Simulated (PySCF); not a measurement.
# Geometry relaxation, with input and output: CH$_{3}$F$_{3}$Si (charge +1)

The run: geometry relaxation of CH$_{3}$F$_{3}$Si, charge +1, multiplicity 2, SMILES C[Si](F)(F)[F+]. Method and program: PBE0-D3(BJ)/def2-SVP geometry optimisation, gas phase (PySCF 2.14.0).

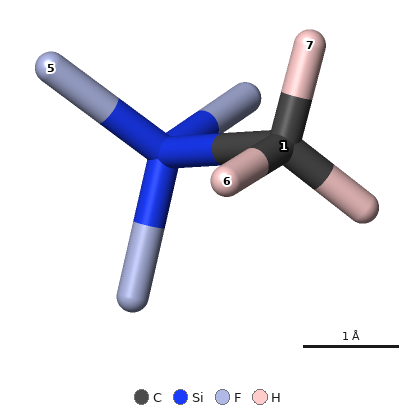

Figure 1. The starting structure (stick view, seen at a tilt; atoms are numbered from 1 in the order of the input). Bond lengths as drawn: C–H 1.09 Å, C–Si 2.02 Å and F–Si 1.56 Å.

**Input file**
```
{"job": {"xc": "PBE0", "basis": "def2-SVP", "d3": "d3bj", "grid": 1, "kind": "geom"}, "charge": 1, "multiplicity": 2}
C      1.051202    -0.055564    -0.075145
Si    -0.961071     0.062809     0.045639
F     -1.462905    -0.926605    -1.046436
F     -1.280999     1.556912    -0.251272
F     -1.281875    -0.377255     1.503942
H      1.277076    -1.096768     0.166203
H      1.416767     0.658981     0.665721
H      1.285420     0.219453    -1.105995
```

The first line tells a small driver script what to run in PySCF; the rest is the geometry in Å.

Hardware: 1 CPU thread, shared host.

Launch command:
```bash
OMP_NUM_THREADS=1 python <driver script> task.json out
```

**Output**
```
step   0  E = -627.88831019  max force = 0.036408
step   1  E = -627.89453135  max force = 0.015029
step   2  E = -627.89565168  max force = 0.005555
step   3  E = -627.89593136  max force = 0.002305
step   4  E = -627.89597562  max force = 0.000574
step   5  E = -627.89598455  max force = 0.000636
step   6  E = -627.89598198  max force = 0.000432
step   7  E = -627.89598504  max force = 0.000136
optimisation converged
```

**Trajectory as extended XYZ (Å, eV, eV/Å), 8 frames, from step=0 to step=7**
```
8
Properties=species:S:1:pos:R:3:forces:R:3 step=0 energy=-17085.71119
C     1.0512   -0.0556   -0.0751    1.8722  -0.1116  -0.1163
Si   -0.9611    0.0628    0.0456   -1.0472   0.0554   0.0672
F    -1.4629   -0.9266   -1.0464    0.1322  -0.3984  -0.4547
F    -1.2810    1.5569   -0.2513    0.2223   0.5924  -0.1353
F    -1.2819   -0.3773    1.5039    0.2247  -0.2210   0.5591
H     1.2771   -1.0968    0.1662   -0.4952  -0.5556   0.1706
H     1.4168    0.6590    0.6657   -0.4173   0.4446   0.4603
H     1.2854    0.2195   -1.1060   -0.4916   0.1942  -0.5510
8
Properties=species:S:1:pos:R:3:forces:R:3 step=1 energy=-17085.88047
C     1.1060   -0.0602   -0.0841   -0.2276   0.0147   0.0096
Si   -1.0189    0.0674    0.0544    0.7728  -0.0363  -0.0409
F    -1.3751   -0.9457   -1.0828   -0.2598   0.0372   0.0442
F    -1.1640    1.5956   -0.2480   -0.2912  -0.0462   0.0375
F    -1.1605   -0.4113    1.5372   -0.3127   0.0418  -0.0328
H     1.1678   -1.1318    0.1704    0.1116   0.0852  -0.0273
H     1.3151    0.6882    0.6988    0.0992  -0.0696  -0.0713
H     1.1733    0.2415   -1.1429    0.1077  -0.0267   0.0810
8
Properties=species:S:1:pos:R:3:forces:R:3 step=2 energy=-17085.91096
C     1.1372   -0.0531   -0.0793   -0.1989   0.0311   0.0189
Si   -0.9771    0.0557    0.0477   -0.2857   0.0007  -0.0069
F    -1.4107   -0.9414   -1.0803    0.1140   0.0163  -0.0084
F    -1.2406    1.5725   -0.2411    0.1198  -0.0157   0.0073
F    -1.2507   -0.4187    1.5149    0.1315  -0.0141  -0.0050
H     1.2173   -1.1241    0.1738    0.0435   0.0422  -0.0174
H     1.3505    0.6952    0.7034    0.0335  -0.0396  -0.0392
H     1.2169    0.2504   -1.1374    0.0422  -0.0208   0.0507
8
Properties=species:S:1:pos:R:3:forces:R:3 step=3 energy=-17085.91857
C     1.1143   -0.0442   -0.0765    0.1185   0.0157   0.0011
Si   -0.9943    0.0491    0.0461   -0.0396  -0.0033   0.0025
F    -1.4014   -0.9356   -1.1007    0.0151   0.0036  -0.0074
F    -1.2358    1.5721   -0.2228    0.0116  -0.0071   0.0117
F    -1.2311   -0.4489    1.5111    0.0110  -0.0042  -0.0098
H     1.2256   -1.1115    0.1725   -0.0376  -0.0247   0.0057
H     1.3462    0.6994    0.7027   -0.0393   0.0121   0.0172
H     1.2194    0.2591   -1.1302   -0.0399   0.0079  -0.0210
8
Properties=species:S:1:pos:R:3:forces:R:3 step=4 energy=-17085.91977
C     1.1186   -0.0304   -0.0717    0.0006   0.0273   0.0098
Si   -0.9947    0.0361    0.0413    0.0295  -0.0130  -0.0054
F    -1.3819   -0.9378   -1.1211   -0.0055   0.0030  -0.0065
F    -1.2424    1.5609   -0.2081   -0.0169   0.0015   0.0092
F    -1.2288   -0.4845    1.4985   -0.0125  -0.0003  -0.0004
H     1.2294   -1.0984    0.1756    0.0038  -0.0112  -0.0023
H     1.3293    0.7147    0.7124   -0.0005  -0.0053   0.0005
H     1.2137    0.2791   -1.1248    0.0014  -0.0021  -0.0048
8
Properties=species:S:1:pos:R:3:forces:R:3 step=5 energy=-17085.92002
C     1.1212   -0.0071   -0.0627   -0.0327   0.0230   0.0091
Si   -0.9945    0.0146    0.0329    0.0307  -0.0168  -0.0080
F    -1.3543   -0.9439   -1.1510   -0.0067   0.0008   0.0026
F    -1.2685    1.5392   -0.1886   -0.0200   0.0112   0.0017
F    -1.2316   -0.5365    1.4782   -0.0120   0.0004   0.0034
H     1.2454   -1.0751    0.1795    0.0166  -0.0006  -0.0069
H     1.3110    0.7373    0.7274    0.0103  -0.0117  -0.0053
H     1.2146    0.3110   -1.1137    0.0138  -0.0063   0.0034
8
Properties=species:S:1:pos:R:3:forces:R:3 step=6 energy=-17085.91995
C     1.1219    0.0205   -0.0561   -0.0222   0.0087  -0.0043
Si   -0.9943   -0.0096    0.0266    0.0067  -0.0132   0.0018
F    -1.3265   -0.9612   -1.1710    0.0004   0.0008   0.0040
F    -1.3056    1.5110   -0.1738   -0.0107   0.0099  -0.0075
F    -1.2298   -0.5854    1.4626   -0.0016   0.0041   0.0054
H     1.2685   -1.0470    0.1763    0.0123   0.0019  -0.0043
H     1.2936    0.7612    0.7413    0.0065  -0.0084  -0.0014
H     1.2153    0.3497   -1.1039    0.0087  -0.0038   0.0063
8
Properties=species:S:1:pos:R:3:forces:R:3 step=7 energy=-17085.92003
C     1.1216    0.0210   -0.0567   -0.0070   0.0005  -0.0029
Si   -0.9946   -0.0098    0.0273   -0.0014  -0.0007   0.0029
F    -1.3257   -0.9625   -1.1698    0.0013  -0.0037   0.0034
F    -1.3101    1.5099   -0.1748   -0.0030   0.0008  -0.0047
F    -1.2294   -0.5843    1.4641    0.0011   0.0033   0.0017
H     1.2710   -1.0462    0.1755    0.0053   0.0024  -0.0037
H     1.2943    0.7613    0.7407    0.0009  -0.0026   0.0025
H     1.2161    0.3497   -1.1043    0.0027   0.0001   0.0009
```

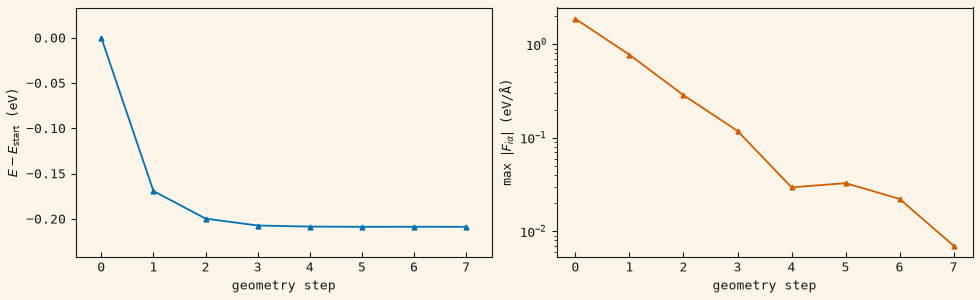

Figure 2. Progress of the relaxation, step by step (steps are counted from 0).

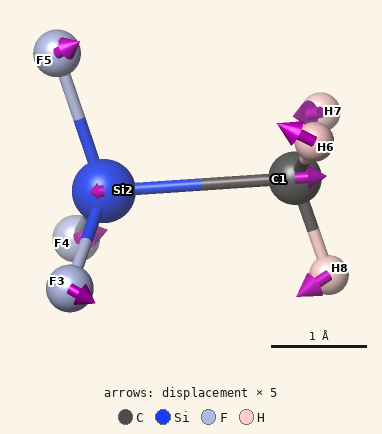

Figure 3. The starting structure with the displacements as pink arrows, magnified 5 times (ball-and-stick view, seen at a tilt). The two geometries are laid on each other by the best rigid fit. The largest move after the best rigid fit is that of H6, 0.090 Å. Largest moves by element: H 0.090 Å, F 0.076 Å, C 0.068 Å, Si 0.031 Å. Distances before and after: C1–Si2 2.019 → 2.118 Å, C1–H6 1.092 → 1.102 Å, Si2–F3 1.557 → 1.565 Å. Among the angles that change: Si2–C1–H6 104.4° → 96.5°, Si2–C1–H8 104.8° → 97.3°, Si2–C1–H7 104.7° → 97.9°. Over 7 geometry steps the energy falls by 0.209 eV. Largest force component: 1.9 eV/Å at the start, 0.007 eV/Å at the end. (Atoms are counted from 1 in the order of the input.)

**Key numbers**

| quantity | value |
| --- | --- |
| outcome | converged |
| total energy | −627.895985 hartree |
| ⟨S²⟩ | 0.753 |
| point group | C3 |
| wall time | 45 s |
| peak memory | 0.38 GiB |

Hardware used: one thread of Arm Neoverse N1. The machine was shared with other jobs.
